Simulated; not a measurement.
AlNH3Cl: geometry relaxation

System: AlNH3Cl.
Method: RKS LDA/def2-SVP.

The input holds or restrains some coordinates. It belongs to a series of runs on one base structure; here: pulled along the bonds that form and break, towards end B. Figures and captions count atoms from 1; the log counts them from 0 in places.

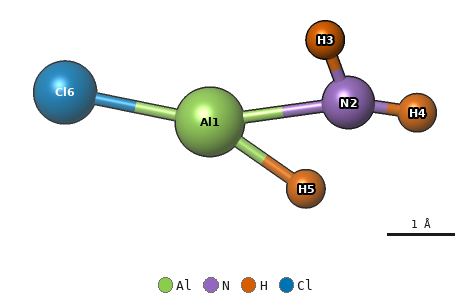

*The structure as given in the input (ball-and-stick view, seen at a tilt; atoms are numbered from 1 in the order of the input). Sticks mark near contacts.*

## Key numbers

- outcome: converged under the restraints of the input
- total energy: −20570.4501 eV
- mean-field energy: −20570.4501 eV
- largest force (length of the vector) at the end, held atoms and coordinates included: 0.685 eV/Å
- hardware: 1 thread of Arm Neoverse V1, 24 GiB of memory available, shared host
- wall time: 19 s
- peak memory: 0.12 GiB

## Input file
```yaml
crystal:
  periodic: [false, false, false]
  atoms:
    - { symbol: Al, position_ang: [0.0, 0.0, 0.0] }
    - { symbol: "N", position_ang: [1.379, 0.0, 1.6102] }
    - { symbol: H, position_ang: [0.502, -0.2713, 2.1402] }
    - { symbol: H, position_ang: [2.256, 0.2713, 2.1402] }
    - { symbol: H, position_ang: [1.7491, 0.0, 0.1958] }
    - { symbol: Cl, position_ang: [-1.9312, 0.0, -1.115] }
basis:
  gaussian: { orbitals: def2-SVP }
hamiltonian:
  xc: lda
relax:
  f_tol: 0.15
  max_steps: 25
  restrain:
    - { distance: [1, 4], at: 1.06, k: 30.0 }
    - { distance: [0, 1], at: 3.12, k: 30.0 }
    - { distance: [0, 4], at: 2.76, k: 30.0 }
```

Launched with:
```bash
dft run input.yaml --threads 1 --pin off --max-ram 2048MiB --backend cpu --events-out ev --progress --plain --runs-dir out
```

## What the program printed
```
The last accepted step is kept in [file] (removed where the run ends without a failure and the disk answers)
Engine: dft, aarch64-unknown-linux-gnu
Functional definition: SPW92
  exchange = slater_x
  correlation = pw_c
734 factors; their error is unknown
mean field evaluation 1: about -20556.2385 eV, gradient 6.9e1 eV
mean field evaluation 2: about -20465.0254 eV, gradient 1.5e2 eV
mean field evaluation 4: about -20562.9952 eV, gradient 3.4e1 eV
mean field evaluation 8: about -20567.4004 eV, gradient 6.0e-1 eV
mean field evaluation 16: about -20567.3598 eV, gradient 2.8e-3 eV
mean field -20567.35977453 eV, -755.8365306570 hartree, gradient 6.2e-6 eV, S^2 0.000000; 0 other end points of the search recorded, 0 dependent functions left out
the calculation of the forces begins
reference -20567.35980846 eV, -755.8365319039 hartree; 20, 20 occupied and 45, 45 virtual orbitals, 734 factors
relax step   1: F+E_penalty+E_count = -20567.35977453 eV  Δ(F+E_penalty+E_count) = +0.000e0 eV  max|allowed force component| = 1.549e0 eV/Å  E_restraint = 32.42364865 eV  max|allowed force component, restraints' pulls added| = 4.932e1 eV/Å  Δτ_max = 0.0000 Å  (31 SCF iters, accepted)
  distance N 1 - H 4 = 1.4620 Å
  distance Al 0 - N 1 = 2.1200 Å
  distance Al 0 - H 4 = 1.7600 Å
these checks for a lower state are left out or cut short: starts, cluster_reference, orbital_swaps, neighbouring_geometries, increment
734 factors; their error is unknown
mean field -20567.45599784 eV, -755.8400667984 hartree, gradient 1.0e-5 eV, S^2 0.000000; 0 other end points of the search recorded, 0 dependent functions left out
[... from here on the field's lines of each further geometry are left out, up to the last ...]
relax step   2: F+E_penalty+E_count = -20567.45599784 eV  Δ(F+E_penalty+E_count) = -9.622e-2 eV  max|allowed force component| = 4.120e0 eV/Å  E_restraint = 18.08746545 eV  max|allowed force component, restraints' pulls added| = 3.534e1 eV/Å  Δτ_max = 0.1950 Å  (36 SCF iters, accepted)
relax step   3: F+E_penalty+E_count = -20567.45157453 eV  Δ(F+E_penalty+E_count) = +4.423e-3 eV  max|allowed force component| = 5.700e0 eV/Å  E_restraint = 7.53158898 eV  max|allowed force component, restraints' pulls added| = 1.862e1 eV/Å  Δτ_max = 0.1949 Å  (33 SCF iters, accepted)
relax step   4: F+E_penalty+E_count = -20568.38772417 eV  Δ(F+E_penalty+E_count) = -9.361e-1 eV  max|allowed force component| = 6.455e0 eV/Å  E_restraint = 1.40898107 eV  max|allowed force component, restraints' pulls added| = 6.455e0 eV/Å  Δτ_max = 0.1920 Å  (33 SCF iters, accepted)
relax step   5: F+E_penalty+E_count = -20569.55432581 eV  Δ(F+E_penalty+E_count) = -1.167e0 eV  max|allowed force component| = 3.027e0 eV/Å  E_restraint = 0.13247595 eV  max|allowed force component, restraints' pulls added| = 3.027e0 eV/Å  Δτ_max = 0.1941 Å  (27 SCF iters, accepted)
relax step   6: F+E_penalty+E_count = -20569.99529837 eV  Δ(F+E_penalty+E_count) = -4.410e-1 eV  max|allowed force component| = 1.767e0 eV/Å  E_restraint = 0.02385171 eV  max|allowed force component, restraints' pulls added| = 1.353e0 eV/Å  Δτ_max = 0.1946 Å  (32 SCF iters, accepted)
relax step   7: F+E_penalty+E_count = -20570.09270324 eV  Δ(F+E_penalty+E_count) = -9.740e-2 eV  max|allowed force component| = 9.025e-1 eV/Å  E_restraint = 0.01222169 eV  max|allowed force component, restraints' pulls added| = 5.239e-1 eV/Å  Δτ_max = 0.2000 Å  (32 SCF iters, accepted)
relax step   8: F+E_penalty+E_count = -20570.13715891 eV  Δ(F+E_penalty+E_count) = -4.446e-2 eV  max|allowed force component| = 5.344e-1 eV/Å  E_restraint = 0.00950797 eV  max|allowed force component, restraints' pulls added| = 2.361e-1 eV/Å  Δτ_max = 0.1681 Å  (28 SCF iters, accepted)
relax step   9: F+E_penalty+E_count = -20570.17345868 eV  Δ(F+E_penalty+E_count) = -3.630e-2 eV  max|allowed force component| = 5.864e-1 eV/Å  E_restraint = 0.00872522 eV  max|allowed force component, restraints' pulls added| = 5.864e-1 eV/Å  Δτ_max = 0.1951 Å  (28 SCF iters, accepted)
relax step  10: F+E_penalty+E_count = -20570.21886082 eV  Δ(F+E_penalty+E_count) = -4.540e-2 eV  max|allowed force component| = 7.581e-1 eV/Å  E_restraint = 0.00974834 eV  max|allowed force component, restraints' pulls added| = 7.581e-1 eV/Å  Δτ_max = 0.1951 Å  (28 SCF iters, accepted)
relax step  11: F+E_penalty+E_count = -20570.28736605 eV  Δ(F+E_penalty+E_count) = -6.851e-2 eV  max|allowed force component| = 5.069e-1 eV/Å  E_restraint = 0.00708913 eV  max|allowed force component, restraints' pulls added| = 3.531e-1 eV/Å  Δτ_max = 0.2000 Å  (27 SCF iters, accepted)
relax step  12: F+E_penalty+E_count = -20570.33586230 eV  Δ(F+E_penalty+E_count) = -4.850e-2 eV  max|allowed force component| = 6.605e-1 eV/Å  E_restraint = 0.00367280 eV  max|allowed force component, restraints' pulls added| = 4.751e-1 eV/Å  Δτ_max = 0.1950 Å  (27 SCF iters, accepted)
relax step  13: F+E_penalty+E_count = -20570.38167164 eV  Δ(F+E_penalty+E_count) = -4.581e-2 eV  max|allowed force component| = 5.937e-1 eV/Å  E_restraint = 0.00411531 eV  max|allowed force component, restraints' pulls added| = 5.391e-1 eV/Å  Δτ_max = 0.1939 Å  (27 SCF iters, accepted)
relax step  14: F+E_penalty+E_count = -20570.41522110 eV  Δ(F+E_penalty+E_count) = -3.355e-2 eV  max|allowed force component| = 6.383e-1 eV/Å  E_restraint = 0.00480834 eV  max|allowed force component, restraints' pulls added| = 2.995e-1 eV/Å  Δτ_max = 0.1946 Å  (27 SCF iters, accepted)
relax step  15: F+E_penalty+E_count = -20570.43635513 eV  Δ(F+E_penalty+E_count) = -2.113e-2 eV  max|allowed force component| = 6.586e-1 eV/Å  E_restraint = 0.00478780 eV  max|allowed force component, restraints' pulls added| = 2.821e-1 eV/Å  Δτ_max = 0.1941 Å  (27 SCF iters, accepted)
relax step  16: F+E_penalty+E_count = -20570.44772280 eV  Δ(F+E_penalty+E_count) = -1.137e-2 eV  max|allowed force component| = 6.290e-1 eV/Å  E_restraint = 0.00575999 eV  max|allowed force component, restraints' pulls added| = 1.657e-1 eV/Å  Δτ_max = 0.1933 Å  (27 SCF iters, accepted)
the calculation of the forces begins
reference -20570.45008898 eV, -755.9500976182 hartree; 20, 20 occupied and 45, 45 virtual orbitals, 734 factors
relax step  17: F+E_penalty+E_count = -20570.45005760 eV  Δ(F+E_penalty+E_count) = -2.335e-3 eV  max|allowed force component| = 6.388e-1 eV/Å  E_restraint = 0.00605537 eV  max|allowed force component, restraints' pulls added| = 9.404e-2 eV/Å  Δτ_max = 0.0533 Å  (28 SCF iters, accepted)
  distance N 1 - H 4 = 1.0427 Å
  distance Al 0 - N 1 = 3.1104 Å
  distance Al 0 - H 4 = 2.7636 Å
```

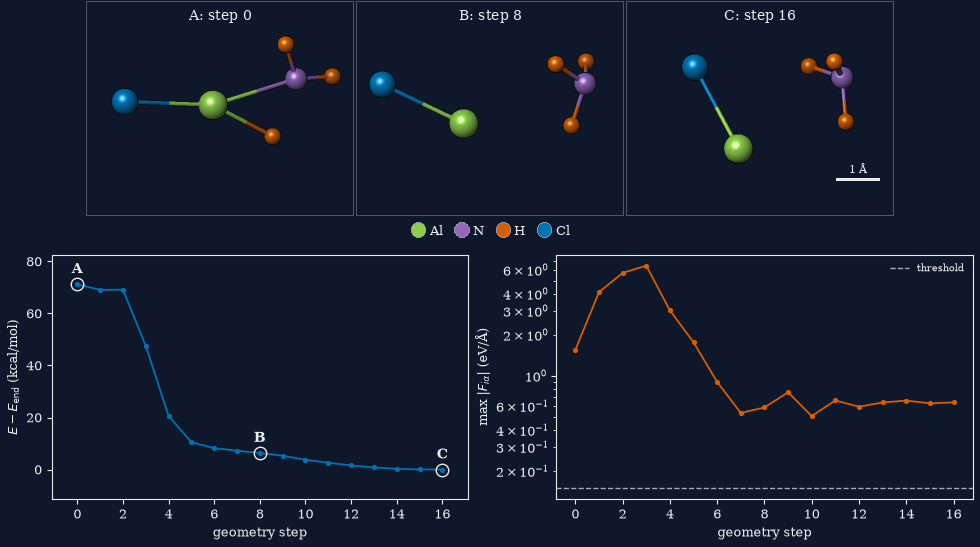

*Frames of the restrained relaxation (ball-and-stick view, seen at a tilt) above the curves, on which the letters mark them (the first geometry is step 0 here and step 1 in the log).*

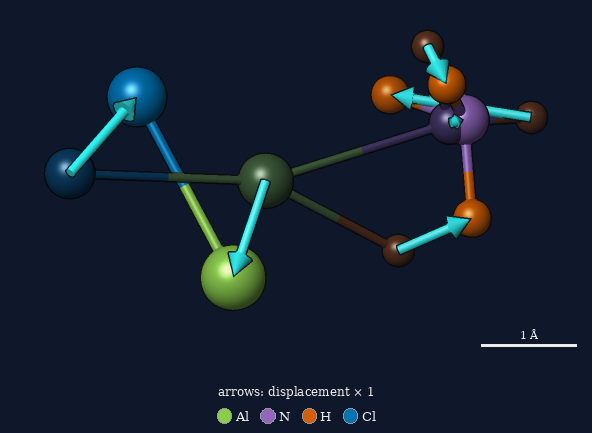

*Start (faint) and end (solid) with the displacements as teal arrows, at true length (ball-and-stick view, seen at a tilt). The two geometries are laid on each other by the best rigid fit.*

After 16 geometry steps the energy has fallen by 71.3 kcal/mol. Largest force component: 1.5 eV/Å at the start, 0.64 eV/Å at the end. The largest move after the best rigid fit is that of H4, 1.51 Å. Largest moves by element: H 1.51 Å, Cl 1.26 Å, Al 1.13 Å, N 0.16 Å. Distances before and after: Al1–H5 1.760 → 2.764 Å, Al1–N2 2.120 → 3.110 Å, N2–H5 1.462 → 1.043 Å, Al1–Cl6 2.230 → 2.162 Å. New bonds form: N2–H5 (1.46 → 1.04 Å). Bonds break: Al1–H5 (1.76 → 2.76 Å), Al1–N2 (2.12 → 3.11 Å). Among the angles that change: H3–N2–H4 120.0° → 109.2°. (Atoms are counted from 1 in the order of the input.)

```
734 factors; their error is unknown
mean field -20570.45005760 eV, -755.9500964650 hartree, gradient 7.0e-6 eV, S^2 0.000000; 1 other end points of the search recorded, 0 dependent functions left out
the calculation of the forces begins
reference -20570.45008898 eV, -755.9500976182 hartree; 20, 20 occupied and 45, 45 virtual orbitals, 734 factors
Total energy: -20570.45008898 eV, -755.9500976182 hartree
Atom 0 at     0.100817    -0.347392    -1.047437 Å, force    -0.041862     0.075223     0.236294 eV/Å
Atom 1 at     1.506170    -0.025205     1.708642 Å, force     0.187609    -0.160734    -0.638789 eV/Å
Atom 2 at     0.791233    -0.746356     1.877487 Å, force     0.026200     0.067930    -0.017643 eV/Å
Atom 3 at     1.041894     0.878300     1.539139 Å, force    -0.016768    -0.094035    -0.008442 eV/Å
Atom 4 at     2.080795    -0.289786     0.879758 Å, force    -0.240074     0.149079     0.496317 eV/Å
Atom 5 at    -1.566009     0.530439     0.013811 Å, force     0.084894    -0.037462    -0.067737 eV/Å
Dipole moment:     0.128429    -0.098053    -0.127338 e Å
```

## Trajectory as extended XYZ (Å, eV, eV/Å), 17 frames, from step=1 to step=17
```
6
Properties=species:S:1:pos:R:3:forces:R:3 step=1 energy=-20567.35978
Al    0.0000    0.0000    0.0000    0.0075   0.3818  -1.0881
N     1.3790    0.0000    1.6102    1.4379   1.1255  -1.4885
H     0.5020   -0.2713    2.1402    0.5492  -0.6022  -0.0174
H     2.2560    0.2713    2.1402   -1.2322  -0.1113   0.3380
H     1.7491    0.0000    0.1958   -1.2660  -0.8192   1.5487
Cl   -1.9312    0.0000   -1.1150    0.5037   0.0254   0.7073
6
Properties=species:S:1:pos:R:3:forces:R:3 step=2 energy=-20567.45600
Al   -0.1699    0.0023   -0.0957    1.3026   0.0666  -0.0617
N     1.4507   -0.0010    1.6285    0.1346   0.2539  -3.3324
H     0.5148   -0.2718    2.1357    1.8440  -0.0505  -1.4189
H     2.2625    0.2750    2.1507    0.6776   0.3428   1.4430
H     1.8398   -0.0046    0.2716   -2.2811  -0.6870   4.1202
Cl   -1.9431    0.0002   -1.1195   -1.6777   0.0743  -0.7503
6
Properties=species:S:1:pos:R:3:forces:R:3 step=3 energy=-20567.45157
Al   -0.3363    0.0021   -0.1971    5.0484  -0.0627   2.4765
N     1.5396   -0.0059    1.6297   -2.8565  -1.1555  -4.7298
H     0.5371   -0.2684    2.1152    3.2134   0.5540  -2.1333
H     2.2795    0.2804    2.1665    2.6065   1.0340   2.5971
H     1.9037   -0.0091    0.3911   -2.3118  -0.4423   4.9626
Cl   -1.9688    0.0009   -1.1340   -5.6999   0.0725  -3.1731
6
Properties=species:S:1:pos:R:3:forces:R:3 step=4 energy=-20568.38772
Al   -0.4786    0.0011   -0.3042    6.0434  -0.0689   3.1402
N     1.6319   -0.0342    1.6305   -3.0122  -1.2306  -2.5153
H     0.6030   -0.2541    2.0709    3.5086   0.6710  -2.0250
H     2.3308    0.3003    2.2133    1.7451   0.9210   2.0586
H     1.9707   -0.0155    0.5709   -1.8295  -0.3526   2.8945
Cl   -2.1028    0.0024   -1.2100   -6.4555   0.0602  -3.5531
6
Properties=species:S:1:pos:R:3:forces:R:3 step=5 energy=-20569.55433
Al   -0.5280    0.0047   -0.3855    2.8004  -0.0360   1.3106
N     1.6980   -0.0752    1.6731   -1.3985  -0.7504  -0.5516
H     0.7013   -0.2374    2.0279    1.9913   0.3908  -1.0633
H     2.3703    0.3336    2.2818    0.5774   0.5335   1.0088
H     1.9878   -0.0309    0.6746   -0.9436  -0.1750   0.8487
Cl   -2.2745    0.0052   -1.3005   -3.0271   0.0370  -1.5532
6
Properties=species:S:1:pos:R:3:forces:R:3 step=6 energy=-20569.99530
Al   -0.4988    0.0289   -0.4422    0.4162   0.0028   0.0359
N     1.7688   -0.2054    1.7242    1.7674   0.8523   1.0224
H     0.7788   -0.2711    1.9646   -0.0313   0.1771  -0.2934
H     2.2990    0.5114    2.3160   -1.0412  -1.0559  -0.9431
H     2.0143   -0.1013    0.7267   -0.5349  -0.0004   0.4062
Cl   -2.4072    0.0375   -1.3178   -0.5762   0.0242  -0.2280
6
Properties=species:S:1:pos:R:3:forces:R:3 step=7 energy=-20570.09270
Al   -0.4149   -0.1423   -0.5027   -0.1790  -0.0102  -0.2463
N     1.7792   -0.2066    1.7385    0.9025   0.2953   0.2515
H     0.7638   -0.2690    1.8638    0.0524   0.1240  -0.1311
H     2.1967    0.5469    2.3270   -0.4357  -0.4090  -0.4293
H     2.0518   -0.0771    0.7456   -0.3789  -0.0234   0.5034
Cl   -2.4217    0.1480   -1.2009    0.0386   0.0233   0.0518
6
Properties=species:S:1:pos:R:3:forces:R:3 step=8 energy=-20570.13716
Al   -0.3408   -0.2143   -0.5632   -0.0772  -0.0240  -0.2349
N     1.7741   -0.2059    1.7511    0.5344   0.0948  -0.0818
H     0.7544   -0.3213    1.7967    0.0583   0.0238  -0.0530
H     2.0631    0.6306    2.2831   -0.1752  -0.0960  -0.1779
H     2.0787   -0.1115    0.7614   -0.2987  -0.0430   0.5104
Cl   -2.3746    0.2224   -1.0577   -0.0415   0.0444   0.0372
6
Properties=species:S:1:pos:R:3:forces:R:3 step=9 energy=-20570.17346
Al   -0.2743   -0.2557   -0.6104   -0.1502   0.0055  -0.2496
N     1.7723   -0.1989    1.7667    0.1815   0.5394  -0.0083
H     0.7585   -0.4109    1.7521    0.3205   0.0137   0.0385
H     1.9160    0.7375    2.2124   -0.1831  -0.5864  -0.4292
H     2.1070   -0.1655    0.7792   -0.2371   0.0042   0.5794
Cl   -2.3246    0.2936   -0.9286    0.0685   0.0237   0.0692
6
Properties=species:S:1:pos:R:3:forces:R:3 step=10 energy=-20570.21886
Al   -0.2236   -0.2642   -0.6434   -0.1899   0.0297  -0.2327
N     1.7673   -0.1769    1.7805   -0.0584   0.6151  -0.0969
H     0.7860   -0.5149    1.7539    0.3729   0.0681   0.1033
H     1.7732    0.8206    2.1085   -0.0924  -0.7581  -0.3778
H     2.1300   -0.2158    0.8042   -0.1829   0.0450   0.5192
Cl   -2.2781    0.3513   -0.8323    0.1507   0.0002   0.0848
6
Properties=species:S:1:pos:R:3:forces:R:3 step=11 energy=-20570.28737
Al   -0.1578   -0.2662   -0.7104   -0.0879   0.0153  -0.1744
N     1.7370   -0.1410    1.7796    0.0835   0.2406  -0.3465
H     0.8161   -0.6059    1.8010    0.1569   0.0346   0.0802
H     1.6252    0.8695    1.9832   -0.0536  -0.3531  -0.1522
H     2.1362   -0.2574    0.8247   -0.2089   0.0543   0.5069
Cl   -2.2018    0.4011   -0.7068    0.1099   0.0083   0.0859
6
Properties=species:S:1:pos:R:3:forces:R:3 step=12 energy=-20570.33586
Al   -0.0881   -0.2647   -0.7916   -0.1153   0.0432  -0.0847
N     1.6974   -0.1034    1.7705   -0.0952  -0.0123  -0.5751
H     0.8415   -0.6841    1.8588    0.3404   0.2965   0.0445
H     1.4791    0.9075    1.8598   -0.0200  -0.4751  -0.1187
H     2.1390   -0.2989    0.8424   -0.3051   0.1780   0.6605
Cl   -2.1139    0.4437   -0.5685    0.1952  -0.0304   0.0736
6
Properties=species:S:1:pos:R:3:forces:R:3 step=13 energy=-20570.38167
Al   -0.0219   -0.2567   -0.8665   -0.1300   0.0579   0.0090
N     1.6577   -0.0775    1.7600   -0.1319   0.0900  -0.5937
H     0.8632   -0.7241    1.9089    0.1979   0.2561   0.0171
H     1.3340    0.9107    1.7312    0.0876  -0.5391  -0.0194
H     2.1294   -0.3263    0.8628   -0.2575   0.1925   0.5469
Cl   -2.0076    0.4739   -0.4250    0.2338  -0.0573   0.0401
6
Properties=species:S:1:pos:R:3:forces:R:3 step=14 energy=-20570.41522
Al    0.0349   -0.2727   -0.9390   -0.1914   0.0991   0.1254
N     1.6094   -0.0611    1.7459    0.0544   0.0291  -0.6383
H     0.8374   -0.7225    1.9063    0.0174   0.0751   0.0340
H     1.2441    0.9022    1.6565    0.0473  -0.2690   0.0167
H     2.1150   -0.3297    0.8751   -0.2271   0.1609   0.4875
Cl   -1.8859    0.4838   -0.2734    0.2995  -0.0953  -0.0254
6
Properties=species:S:1:pos:R:3:forces:R:3 step=15 energy=-20570.43636
Al    0.0795   -0.2839   -1.0040   -0.1875   0.1115   0.2246
N     1.5607   -0.0443    1.7279    0.2042  -0.1418  -0.6586
H     0.8090   -0.7213    1.9074   -0.0310   0.0181   0.0102
H     1.1618    0.8938    1.5899   -0.0218  -0.0506   0.0027
H     2.0975   -0.3314    0.8815   -0.2460   0.1643   0.5013
Cl   -1.7536    0.4871   -0.1313    0.2821  -0.1015  -0.0801
6
Properties=species:S:1:pos:R:3:forces:R:3 step=16 energy=-20570.44772
Al    0.1093   -0.3004   -1.0531   -0.1016   0.0814   0.2620
N     1.5153   -0.0253    1.7094    0.2072  -0.1758  -0.6290
H     0.7990   -0.7339    1.9161   -0.0064   0.0606  -0.0325
H     1.0616    0.8789    1.5197   -0.0220  -0.0786   0.0060
H     2.0779   -0.3234    0.8842   -0.2330   0.1730   0.4844
Cl   -1.6083    0.5041   -0.0050    0.1558  -0.0606  -0.0909
6
Properties=species:S:1:pos:R:3:forces:R:3 step=17 energy=-20570.45006
Al    0.1008   -0.3474   -1.0474   -0.0419   0.0752   0.2363
N     1.5062   -0.0252    1.7086    0.1876  -0.1607  -0.6388
H     0.7912   -0.7464    1.8775    0.0262   0.0679  -0.0176
H     1.0419    0.8783    1.5391   -0.0168  -0.0940  -0.0084
H     2.0808   -0.2898    0.8798   -0.2401   0.1491   0.4963
Cl   -1.5660    0.5304    0.0138    0.0849  -0.0375  -0.0677
```
